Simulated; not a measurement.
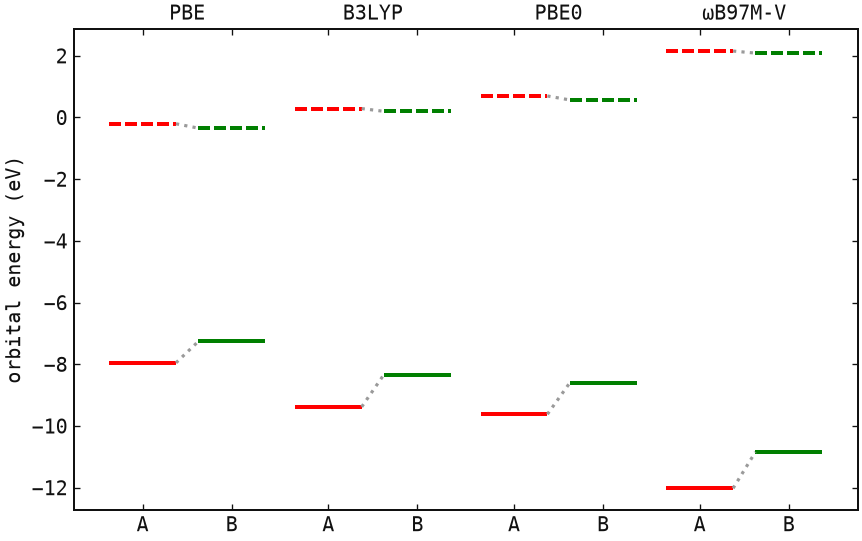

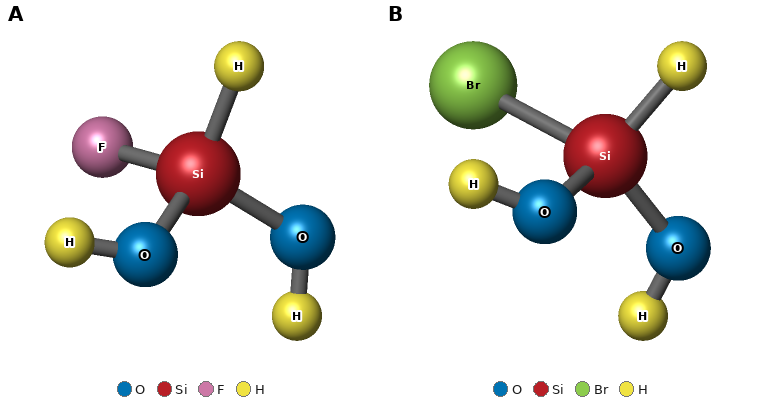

One change: A, SiH₃O₂F (SMILES O[SiH](O)F), becomes B, SiH₃O₂Br (SMILES O[SiH](O)Br). F on Si is replaced by Br. HOMO (solid) and LUMO (dashed) computed in def2-TZVPP at PBE0-D4/def2-TZVP geometries, both minima by their frequencies, gas phase. Empty levels above zero depend strongly on the basis.

### What does the change do to HOMO and LUMO?

PBE: the HOMO rises by 0.69 eV, the LUMO falls by 0.14 eV, and the separation goes from 7.75 to 6.92 eV. B3LYP: the HOMO rises by 1.05 eV, the LUMO falls by 0.09 eV, and the separation goes from 9.67 to 8.53 eV. PBE0: the HOMO rises by 1.01 eV, the LUMO falls by 0.13 eV, and the separation goes from 10.32 to 9.18 eV. ωB97M-V: the HOMO rises by 1.17 eV, the LUMO falls by 0.07 eV, and the separation goes from 14.18 to 12.94 eV.

### Do the functionals agree on the effect?

They agree on the direction for both levels; the HOMO shift lies between 0.69 and 1.17 eV and the LUMO shift between −0.14 and −0.07 eV, while the separations themselves differ by up to 6.4 eV between functionals.
